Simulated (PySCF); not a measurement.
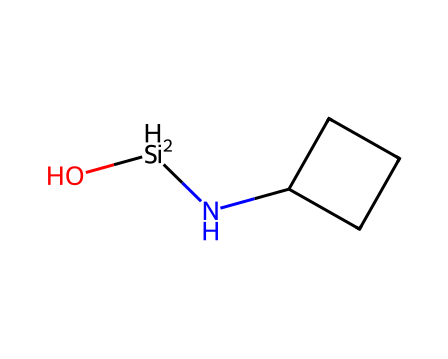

The geometry was computed by an optimisation with GFN2-xTB. No frequency run is at hand to confirm it as a minimum. Level of theory: PBE0/def2-SVPD, gas phase (PySCF 2.14.0). Excitations: vertical, linear response.

Computed properties:

The species is C₄H₁₁NOSi (`O[SiH2]NC1CCC1`).
- dipole moment: 1.72 D
- HOMO energy (Kohn–Sham orbital): −6.77 eV
- LUMO energy (Kohn–Sham orbital): 0.35 eV
- HOMO–LUMO gap: 7.12 eV
- mean static polarisability: 82.8 bohr³
- lowest vertical singlet excitation: 5.99 eV
- its oscillator strength: 0.026
- brightest of the 8 lowest singlets: 7.02 eV
- its oscillator strength: 0.05

The geometry is semi-empirical. Around Si such bond lengths and angles can be off by a tenth of an ångström or more and by several degrees, and values that hang on the shape move with them.

Run time: the TDDFT PBE0/def2-SVPD run behind this (18 atoms in its input) needed 87 s (wall time) on one thread of Arm Neoverse N1, with a peak memory of 1 GiB. The host was shared, so the time is rough.
